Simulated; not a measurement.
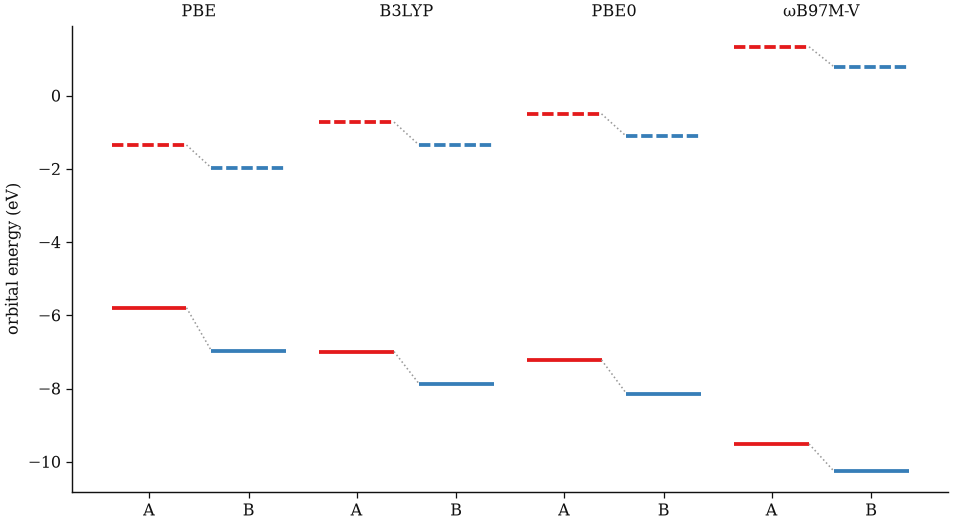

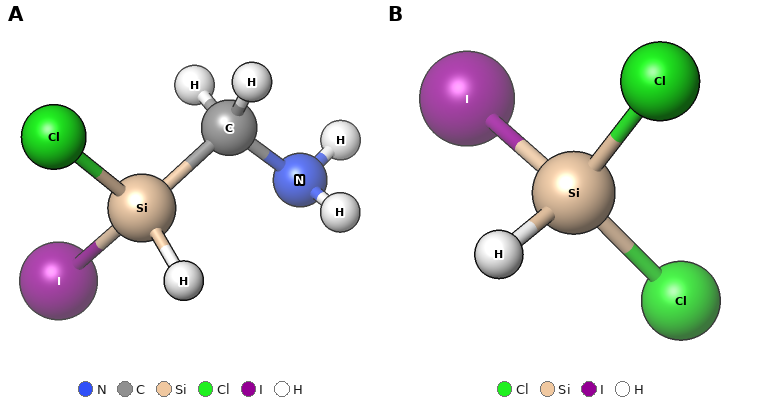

One change: A, CH₅ClINSi (SMILES NC[Si@@H](Cl)I), becomes B, SiHICl₂ (SMILES Cl[SiH](Cl)I). CH₄N (bound through C) on Si is replaced by Cl. HOMO (solid) and LUMO (dashed) computed in def2-TZVPP at PBE0-D4/def2-TZVP geometries, both minima by their frequencies, gas phase. Empty levels above zero depend strongly on the basis.

What does the change do to HOMO and LUMO?

Answer. PBE: the HOMO falls by 1.17 eV, the LUMO falls by 0.62 eV, and the separation goes from 4.45 to 5.00 eV. B3LYP: the HOMO falls by 0.88 eV, the LUMO falls by 0.62 eV, and the separation goes from 6.27 to 6.52 eV. PBE0: the HOMO falls by 0.92 eV, the LUMO falls by 0.61 eV, and the separation goes from 6.72 to 7.02 eV. ωB97M-V: the HOMO falls by 0.74 eV, the LUMO falls by 0.54 eV, and the separation goes from 10.85 to 11.05 eV.

Do the functionals agree on the effect?

Answer. They agree on the direction for both levels; the HOMO shift lies between −1.17 and −0.74 eV and the LUMO shift between −0.62 and −0.54 eV, while the separations themselves differ by up to 6.4 eV between functionals.

Known limits of this run: core potentials past krypton; spin-orbit coupling is left out, and with I it can shift these values; one conformer of each flexible molecule.
